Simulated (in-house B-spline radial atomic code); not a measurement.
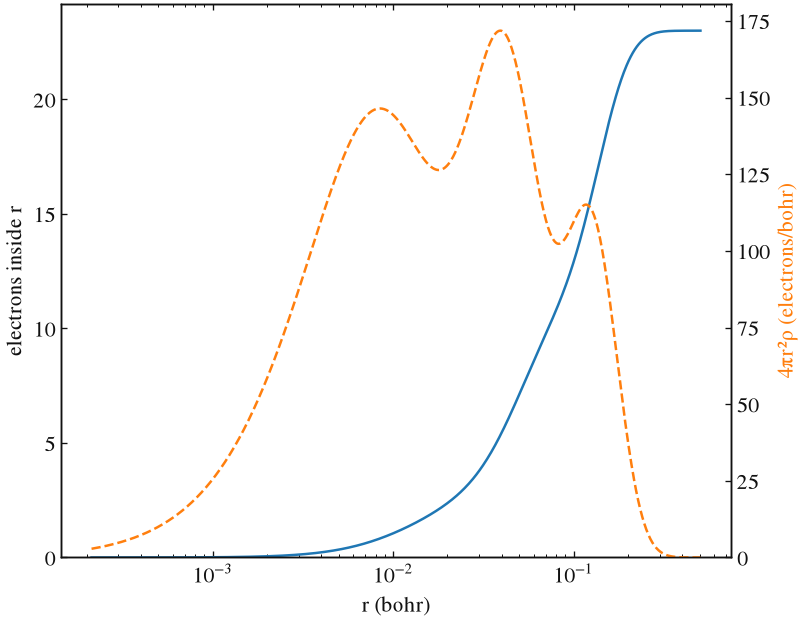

Pu⁷¹⁺ (Z = 94, 23 electrons) in the configuration [Ar] 3d5 (open shells shared over both j by 2j + 1). Computed with an in-house B-spline radial code: Dirac-Coulomb BP86, spherical fractional occupations, Fermi nucleus, basis-set limit.

The plot shows the number of electrons inside radius r (solid) and the radial density 4πr²ρ (dashed).

Question: Read the plot.

Answer: The count levels off at 23 electrons. Half of them lie within 0.0868 bohr, 90 % within 0.181 bohr and 99 % within 0.260 bohr. The radial density has minima at 0.018 and 0.083 bohr, where the count stands at 2.1 and 11.1; these part the shells that the density resolves.

Timing: the run behind this took 0.42 s on one thread (processor not recorded).
